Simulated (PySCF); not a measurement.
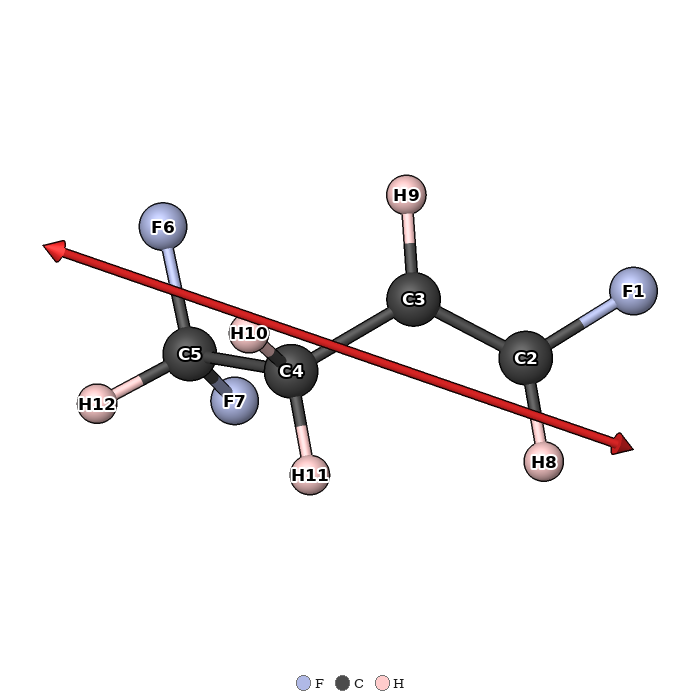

The double arrow shows the direction of the transition dipole to excited singlet state 2 (its length means nothing). The geometry was computed by an optimisation with GFN2-xTB. No frequency run is at hand to confirm it as a minimum. Method: TDDFT PBE0/def2-SVPD, vertical, gas phase, core orbitals frozen in the response (PySCF 2.14.0).

Question: Give its energy, strength and character.

Answer: 7.46 eV (166 nm), oscillator strength 0.15, of mixed character, with the largest part HOMO → LUMO+2 (weight 0.35); transition dipole 2.34 D.

The TDDFT PBE0/def2-SVPD run behind this (12 atoms in its input) took 38 s on one thread of Arm Neoverse N1, with a peak memory of 0.77 GiB. The host was shared, so the time is rough.
